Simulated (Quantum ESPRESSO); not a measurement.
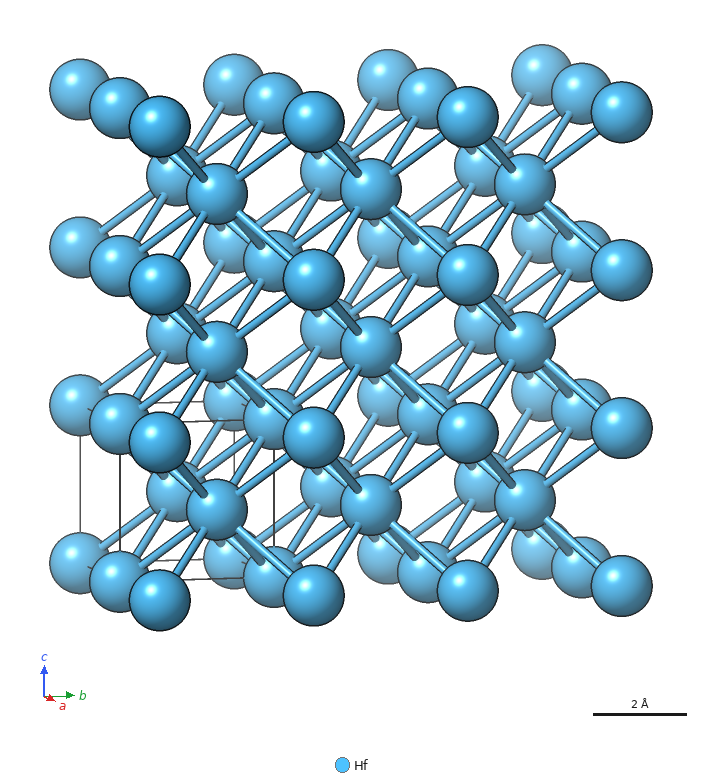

Figure 1. The structure (ball-and-stick view of the cell 2 times as large as that of the calculation, set on its symmetry axes, repeated 2 × 3 × 3, seen slightly off an axis). Near neighbours in the crystal (not all of them lie inside the picture): Hf has 8 Hf at 2.99 Å.

# Run report: Hf, relaxation of cell and atoms (part 1 of 2)

- system: Hf (Im-3m, 1 atom in the cell)
- method: Kohn-Sham DFT of a periodic cell, LDA, GBRV 1.5 LDA, no spin polarisation (Quantum ESPRESSO 7.5)

**The input**
```
&CONTROL
  calculation = 'vc-relax'
  prefix = 'pwscf'
  outdir = './tmp'
  pseudo_dir = './pseudo'
  tprnfor = .true.
  tstress = .true.
  disk_io = 'low'
  nstep = 40
  forc_conv_thr = 0.0004
  etot_conv_thr = 1d-05
/
&SYSTEM
  ibrav = 0
  nat = 1
  ntyp = 1
  ecutwfc = 45
  ecutrho = 360
  nbnd = 12
  occupations = 'smearing'
  smearing = 'gaussian'
  degauss = 0.00734986
/
&ELECTRONS
  conv_thr = 2d-10
  electron_maxstep = 120
  mixing_beta = 0.5
/
&IONS
  ion_dynamics = 'bfgs'
/
&CELL
  cell_dynamics = 'bfgs'
  press = 800
  press_conv_thr = 0.3
/
ATOMIC_SPECIES
Hf   178.4900 hf_lda_v1.uspp.F.UPF
CELL_PARAMETERS angstrom
  -1.7250000000    1.7250000000    1.7250000000
   1.7250000000   -1.7250000000    1.7250000000
   1.7250000000    1.7250000000   -1.7250000000
ATOMIC_POSITIONS crystal
Hf     0.0000000000    0.0000000000    0.0000000000
K_POINTS automatic
24 24 24 0 0 0
```

Launched with:
```bash
OMP_NUM_THREADS=1 pw.x -in pw.in > pw.out
```

**Log**
```
This program is part of the open-source Quantum ESPRESSO suite
     for quantum simulation of materials; please cite
         "P. Giannozzi et al., J. Phys.:Condens. Matter 21 395502 (2009);
         "P. Giannozzi et al., J. Phys.:Condens. Matter 29 465901 (2017);
         "P. Giannozzi et al., J. Chem. Phys. 152 154105 (2020);
          URL
     in publications or presentations arising from this work. More details at

     Message from routine setup:
     using ibrav=0 with symmetry is DISCOURAGED, use correct ibrav instead

     G-vector sticks info
     --------------------
     sticks:   dense  smooth     PW     G-vecs:    dense   smooth      PW
     Sum         857     419    169                15947     5481    1409

     Using Slab Decomposition

     bravais-lattice index     =            0
     lattice parameter (alat)  =       5.6461  a.u.
     unit-cell volume          =     138.5555 (a.u.)^3
     number of atoms/cell      =            1
     number of atomic types    =            1
     number of electrons       =        12.00
     number of Kohn-Sham states=           12
     kinetic-energy cutoff     =      45.0000  Ry
     charge density cutoff     =     360.0000  Ry
     scf convergence threshold =      2.0E-10
     mixing beta               =       0.5000
     number of iterations used =            8  plain     mixing
     energy convergence thresh.=      1.0E-05
     force convergence thresh. =      4.0E-04
     press convergence thresh. =      3.0E-01
     Exchange-correlation= SLA  PZ   NOGX NOGC
                           (   1   1   0   0   0   0   0)
     nstep                     =           40

     celldm(1)=   5.646100  celldm(2)=   0.000000  celldm(3)=   0.000000
     celldm(4)=   0.000000  celldm(5)=   0.000000  celldm(6)=   0.000000

     crystal axes: (cart. coord. in units of alat)
               a(1) = (  -0.577350   0.577350   0.577350 )
               a(2) = (   0.577350  -0.577350   0.577350 )
               a(3) = (   0.577350   0.577350  -0.577350 )

     reciprocal axes: (cart. coord. in units 2 pi/alat)
               b(1) = ( -0.000000  0.866025  0.866025 )
               b(2) = (  0.866025 -0.000000  0.866025 )
               b(3) = (  0.866025  0.866025  0.000000 )

     PseudoPot. # 1 for Hf read from file:
     hf_lda_v1.uspp.F.UPF
     Pseudo is Ultrasoft + core correction, Zval = 12.0
     Generated by new atomic code, or converted to UPF format
     Using radial grid of  921 points,  8 beta functions with:
                l(1) =   0
                l(2) =   0
                l(3) =   0
                l(4) =   1
                l(5) =   1
                l(6) =   2
                l(7) =   2
                l(8) =   3
     Q(r) pseudized with  6 coefficients,  rinner =    1.200   1.200   1.200
                                                       1.200   1.200   1.200
                                                       1.200

     atomic species   valence    mass     pseudopotential
     Hf               12.00   178.49000     Hf( 1.00)

     48 Sym. Ops., with inversion, found

   Cartesian axes

     site n.     atom                  positions (alat units)
         1        Hf     tau(   1) = (   0.0000000   0.0000000   0.0000000  )

     number of k points=   413  Gaussian smearing, width (Ry)=  0.0073

     Number of k-points >= 100: set verbosity='high' to print them.

     Dense  grid:    15947 G-vectors     FFT dimensions: (  36,  36,  36)

     Smooth grid:     5481 G-vectors     FFT dimensions: (  25,  25,  25)

     Initial potential from superposition of free atoms

     starting charge      10.0000, renormalised to      12.0000

     negative rho (up, down):  1.293E-01 0.000E+00
     Starting wfcs are   13 randomized atomic wfcs

     Self-consistent Calculation

     iteration #  1     ecut=    45.00 Ry     beta= 0.50
     Davidson diagonalization with overlap
     ethr =  1.00E-02,  avg # of iterations =  3.7

     negative rho (up, down):  1.123E-01 0.000E+00

     total energy              =    -158.40709763 Ry
     estimated scf accuracy    <       2.23423546 Ry

     iteration #  2     ecut=    45.00 Ry     beta= 0.50
     Davidson diagonalization with overlap
     ethr =  1.00E-02,  avg # of iterations =  2.0

     negative rho (up, down):  1.100E-01 0.000E+00

     total energy              =    -158.53509873 Ry
     estimated scf accuracy    <       0.14633407 Ry

     iteration #  3     ecut=    45.00 Ry     beta= 0.50
     Davidson diagonalization with overlap
     ethr =  1.22E-03,  avg # of iterations =  2.1

     negative rho (up, down):  1.114E-01 0.000E+00

     total energy              =    -158.56782815 Ry
     estimated scf accuracy    <       0.00180618 Ry

     iteration #  4     ecut=    45.00 Ry     beta= 0.50
     Davidson diagonalization with overlap
     ethr =  1.51E-05,  avg # of iterations =  3.3

     negative rho (up, down):  1.114E-01 0.000E+00

     total energy              =    -158.56807838 Ry
     estimated scf accuracy    <       0.00022581 Ry

     iteration #  5     ecut=    45.00 Ry     beta= 0.50
     Davidson diagonalization with overlap
     ethr =  1.88E-06,  avg # of iterations =  2.4

     negative rho (up, down):  1.113E-01 0.000E+00

     total energy              =    -158.56811582 Ry
     estimated scf accuracy    <       0.00000296 Ry

     iteration #  6     ecut=    45.00 Ry     beta= 0.50
     Davidson diagonalization with overlap
     ethr =  2.47E-08,  avg # of iterations =  2.1

     negative rho (up, down):  1.113E-01 0.000E+00

     total energy              =    -158.56811551 Ry
     estimated scf accuracy    <       0.00000138 Ry

     iteration #  7     ecut=    45.00 Ry     beta= 0.50
     Davidson diagonalization with overlap
     ethr =  1.15E-08,  avg # of iterations =  1.9

     negative rho (up, down):  1.113E-01 0.000E+00

     total energy              =    -158.56811569 Ry
     estimated scf accuracy    <          4.4E-09 Ry

     iteration #  8     ecut=    45.00 Ry     beta= 0.50
     Davidson diagonalization with overlap
     ethr =  3.71E-11,  avg # of iterations =  2.4

     negative rho (up, down):  1.113E-01 0.000E+00

     total energy              =    -158.56811569 Ry
     estimated scf accuracy    <          2.4E-09 Ry

     iteration #  9     ecut=    45.00 Ry     beta= 0.50
     Davidson diagonalization with overlap
     ethr =  2.03E-11,  avg # of iterations =  1.9

     negative rho (up, down):  1.113E-01 0.000E+00

     End of self-consistent calculation

     Number of k-points >= 100: set verbosity='high' to print the bands.

     the Fermi energy is    15.5406 ev

!    total energy              =    -158.56811569 Ry
     estimated scf accuracy    <          1.1E-11 Ry
     smearing contrib. (-TS)   =      -0.00066642 Ry
     internal energy E=F+TS    =    -158.56744927 Ry

     The total energy is F=E-TS. E is the sum of the following terms:
     one-electron contribution =     -15.77126584 Ry
     hartree contribution      =      12.94184173 Ry
     xc contribution           =     -75.35683254 Ry
     ewald contribution        =     -80.38119262 Ry

     convergence has been achieved in   9 iterations

     negative rho (up, down):  1.113E-01 0.000E+00

     Forces acting on atoms (cartesian axes, Ry/au):

     atom    1 type  1   force =     0.00000000    0.00000000    0.00000000

     Total force =     0.000000     Total SCF correction =     0.000000

     Computing stress (Cartesian axis) and pressure

     negative rho (up, down):  1.113E-01 0.000E+00
          total   stress  (Ry/bohr**3)                   (kbar)     P=       -3.68
  -0.00002498   0.00000000   0.00000000           -3.68        0.00        0.00
   0.00000000  -0.00002498   0.00000000            0.00       -3.68        0.00
   0.00000000   0.00000000  -0.00002498            0.00        0.00       -3.68

     BFGS Geometry Optimization
     Energy error            =      4.2E-01 Ry
     Gradient error          =      0.0E+00 Ry/Bohr
     Cell gradient error     =      8.0E+02 kbar

     number of scf cycles    =   1
     number of bfgs steps    =   0

     enthalpy           new  =    -157.8146105667 Ry

     new trust radius        =       0.3215398412 bohr
     new conv_thr            =       0.0000000002 Ry

     new unit-cell volume =     89.18411 a.u.^3 (    13.21572 Ang^3 )
     density =     22.42705 g/cm^3

CELL_PARAMETERS (angstrom)
  -1.489396384   1.489396384   1.489396384
   1.489396384  -1.489396384   1.489396384
   1.489396384   1.489396384  -1.489396384

ATOMIC_POSITIONS (crystal)
Hf               0.0000000000        0.0000000000        0.0000000000

     NEW-OLD atomic charge density approx. for the potential
     New effective cutoffs (rho, wfc):  480.92   60.36

     negative rho (up, down):  1.116E-01 0.000E+00

     Self-consistent Calculation

     iteration #  1     ecut=    45.00 Ry     beta= 0.50
     Davidson diagonalization with overlap
     c_bands:  1 eigenvalues not converged
     ethr =  1.00E-06,  avg # of iterations =  7.8

     negative rho (up, down):  1.101E-01 0.000E+00

     total energy              =    -158.44125275 Ry
     estimated scf accuracy    <       0.00941624 Ry

     iteration #  2     ecut=    45.00 Ry     beta= 0.50
     Davidson diagonalization with overlap
     ethr =  7.85E-05,  avg # of iterations =  1.8

     negative rho (up, down):  1.085E-01 0.000E+00

     total energy              =    -158.44170249 Ry
     estimated scf accuracy    <       0.00071435 Ry

     iteration #  3     ecut=    45.00 Ry     beta= 0.50
     Davidson diagonalization with overlap
     ethr =  5.95E-06,  avg # of iterations =  2.1

     negative rho (up, down):  1.074E-01 0.000E+00

     total energy              =    -158.44180956 Ry
     estimated scf accuracy    <       0.00001879 Ry

     iteration #  4     ecut=    45.00 Ry     beta= 0.50
     Davidson diagonalization with overlap
     ethr =  1.57E-07,  avg # of iterations =  1.2

     negative rho (up, down):  1.076E-01 0.000E+00

     total energy              =    -158.44181186 Ry
     estimated scf accuracy    <       0.00000077 Ry

     iteration #  5     ecut=    45.00 Ry     beta= 0.50
     Davidson diagonalization with overlap
     ethr =  6.41E-09,  avg # of iterations =  1.2

     negative rho (up, down):  1.076E-01 0.000E+00

     total energy              =    -158.44181187 Ry
     estimated scf accuracy    <       0.00000007 Ry

     iteration #  6     ecut=    45.00 Ry     beta= 0.50
     Davidson diagonalization with overlap
     ethr =  5.77E-10,  avg # of iterations =  2.0

     negative rho (up, down):  1.076E-01 0.000E+00

     total energy              =    -158.44181188 Ry
     estimated scf accuracy    <          3.4E-09 Ry

     iteration #  7     ecut=    45.00 Ry     beta= 0.50
     Davidson diagonalization with overlap
     ethr =  2.85E-11,  avg # of iterations =  1.1

     negative rho (up, down):  1.076E-01 0.000E+00

     total energy              =    -158.44181188 Ry
     estimated scf accuracy    <          3.8E-10 Ry

     iteration #  8     ecut=    45.00 Ry     beta= 0.50
     Davidson diagonalization with overlap
     ethr =  3.18E-12,  avg # of iterations =  2.0

     negative rho (up, down):  1.076E-01 0.000E+00

     End of self-consistent calculation

     Number of k-points >= 100: set verbosity='high' to print the bands.

     the Fermi energy is    25.0423 ev

!    total energy              =    -158.44181188 Ry
     estimated scf accuracy    <          4.9E-12 Ry
     smearing contrib. (-TS)   =      -0.00020867 Ry
     internal energy E=F+TS    =    -158.44160321 Ry

     The total energy is F=E-TS. E is the sum of the following terms:
     one-electron contribution =       1.88070848 Ry
     hartree contribution      =       8.75394618 Ry
     xc contribution           =     -75.97978016 Ry
     ewald contribution        =     -93.09647771 Ry

     convergence has been achieved in   8 iterations

     negative rho (up, down):  1.076E-01 0.000E+00

     Forces acting on atoms (cartesian axes, Ry/au):

     atom    1 type  1   force =     0.00000000    0.00000000    0.00000000

     Total force =     0.000000     Total SCF correction =     0.000000

     Computing stress (Cartesian axis) and pressure

     negative rho (up, down):  1.076E-01 0.000E+00
          total   stress  (Ry/bohr**3)                   (kbar)     P=     1068.84
   0.00726582   0.00000000   0.00000000         1068.84        0.00        0.00
   0.00000000   0.00726582   0.00000000            0.00     1068.84        0.00
   0.00000000   0.00000000   0.00726582            0.00        0.00     1068.84

     Energy error            =      1.4E-01 Ry
     Gradient error          =      0.0E+00 Ry/Bohr
     Cell gradient error     =      2.7E+02 kbar

     number of scf cycles    =   2
     number of bfgs steps    =   1

     enthalpy           old  =    -157.8146105667 Ry
     enthalpy           new  =    -157.9568028744 Ry

     CASE: enthalpy          _new < enthalpy          _old

     new trust radius        =       0.0596357249 bohr
     new conv_thr            =            2.0E-12 Ry

     new unit-cell volume =     97.90141 a.u.^3 (    14.50749 Ang^3 )
     density =     20.43011 g/cm^3

CELL_PARAMETERS (angstrom)
  -1.536422928   1.536422928   1.536422928
   1.536422928  -1.536422928   1.536422928
   1.536422928   1.536422928  -1.536422928

ATOMIC_POSITIONS (crystal)
Hf               0.0000000000        0.0000000000        0.0000000000

     NEW-OLD atomic charge density approx. for the potential
     New effective cutoffs (rho, wfc):  451.93   56.72

     negative rho (up, down):  1.085E-01 0.000E+00

     Self-consistent Calculation

     iteration #  1     ecut=    45.00 Ry     beta= 0.50
     Davidson diagonalization with overlap
     ethr =  1.00E-06,  avg # of iterations =  6.1

     negative rho (up, down):  1.089E-01 0.000E+00

     total energy              =    -158.49372761 Ry
     estimated scf accuracy    <       0.00033194 Ry

     iteration #  2     ecut=    45.00 Ry     beta= 0.50
     Davidson diagonalization with overlap
     ethr =  2.77E-06,  avg # of iterations =  1.8

     negative rho (up, down):  1.093E-01 0.000E+00

     total energy              =    -158.49374228 Ry
     estimated scf accuracy    <       0.00002740 Ry

     iteration #  3     ecut=    45.00 Ry     beta= 0.50
     Davidson diagonalization with overlap
     ethr =  2.28E-07,  avg # of iterations =  2.0

     negative rho (up, down):  1.095E-01 0.000E+00

     total energy              =    -158.49374567 Ry
     estimated scf accuracy    <       0.00000096 Ry

     iteration #  4     ecut=    45.00 Ry     beta= 0.50
     Davidson diagonalization with overlap
     ethr =  8.00E-09,  avg # of iterations =  1.2

     negative rho (up, down):  1.095E-01 0.000E+00

     total energy              =    -158.49374573 Ry
     estimated scf accuracy    <       0.00000002 Ry

     iteration #  5     ecut=    45.00 Ry     beta= 0.50
     Davidson diagonalization with overlap
     ethr =  1.53E-10,  avg # of iterations =  2.0

     negative rho (up, down):  1.095E-01 0.000E+00

     total energy              =    -158.49374573 Ry
     estimated scf accuracy    <          6.5E-10 Ry

     iteration #  6     ecut=    45.00 Ry     beta= 0.50
     Davidson diagonalization with overlap
     ethr =  5.40E-12,  avg # of iterations =  1.3

     negative rho (up, down):  1.095E-01 0.000E+00

     total energy              =    -158.49374573 Ry
     estimated scf accuracy    <          3.8E-12 Ry

     iteration #  7     ecut=    45.00 Ry     beta= 0.50
     Davidson diagonalization with overlap
     ethr =  1.00E-13,  avg # of iterations =  2.0

     negative rho (up, down):  1.095E-01 0.000E+00

     End of self-consistent calculation

     Number of k-points >= 100: set verbosity='high' to print the bands.

     the Fermi energy is    22.7510 ev

!    total energy              =    -158.49374573 Ry
     estimated scf accuracy    <          1.8E-13 Ry
     smearing contrib. (-TS)   =      -0.00018200 Ry
     internal energy E=F+TS    =    -158.49356372 Ry

     The total energy is F=E-TS. E is the sum of the following terms:
     one-electron contribution =      -2.03082539 Ry
     hartree contribution      =       9.61184447 Ry
     xc contribution           =     -75.82758458 Ry
     ewald contribution        =     -90.24699823 Ry

     convergence has been achieved in   7 iterations

     negative rho (up, down):  1.095E-01 0.000E+00

     Forces acting on atoms (cartesian axes, Ry/au):

     atom    1 type  1   force =     0.00000000    0.00000000    0.00000000

     Total force =     0.000000     Total SCF correction =     0.000000

     Computing stress (Cartesian axis) and pressure

     negative rho (up, down):  1.095E-01 0.000E+00
          total   stress  (Ry/bohr**3)                   (kbar)     P=      704.33
   0.00478791  -0.00000000  -0.00000000          704.33       -0.00       -0.00
  -0.00000000   0.00478791  -0.00000000           -0.00      704.33       -0.00
  -0.00000000  -0.00000000   0.00478791           -0.00       -0.00      704.33

     Energy error            =      4.5E-03 Ry
     Gradient error          =      0.0E+00 Ry/Bohr
     Cell gradient error     =      9.6E+01 kbar

     number of scf cycles    =   3
     number of bfgs steps    =   2

     enthalpy           old  =    -157.9568028744 Ry
     enthalpy           new  =    -157.9613295391 Ry
```

Run time: the LDA cell relaxation behind this took 3.4 min (wall time) on one thread of Intel Xeon Platinum 8375C (Ice Lake). The host was shared with other jobs.
